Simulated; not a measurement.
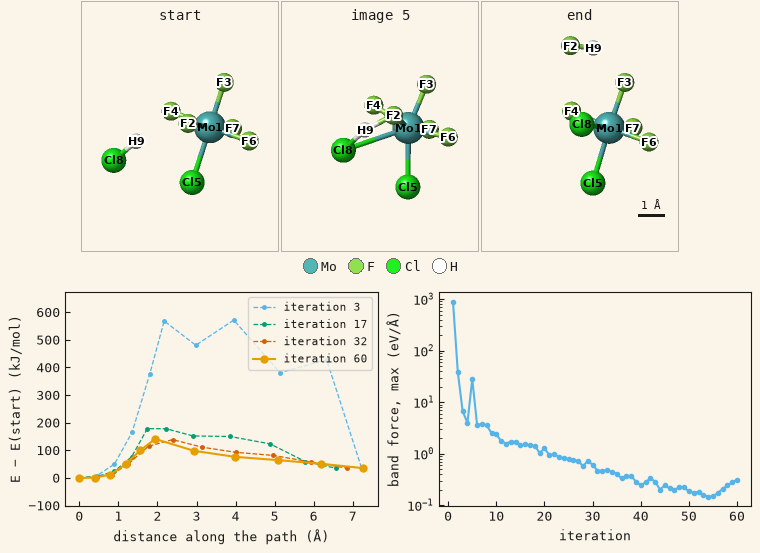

NEB run on MoHCl2F5. Images are numbered from 0 (start) to 10 (end). The plot follows the band through its iterations. Style: ball-and-stick. Shown at a tilt.

These are results of an electronic-structure code, RKS B3LYP-D4/def2-SVP, not measurements. Set-up: 9 movable images; climbing image; force threshold 0.05 eV/Å; iteration limit 60; optimiser FIRE; largest step 0.5 Å; starting path through a guess of the saddle point.

**Judge this run.**

The result isn't final. The band hadn't converged when the run stopped after 60 iterations. The largest component of the band force went from 900 to 0.31 eV/Å. The barrier read from it is provisional: over the last two iterations the highest image moved from 144.4 kJ/mol to 141.1 kJ/mol. The step length is far from the usual. The first iteration put the highest image at 11576.3 kJ/mol. The energy climbs by 141.1 kJ/mol to image 5 and then falls by 105.8 kJ/mol, so the end point sits at +35.3 kJ/mol.

Cost: 35 min on 4 threads of Arm Neoverse V1 (shared host), peak memory 0.54 GiB.
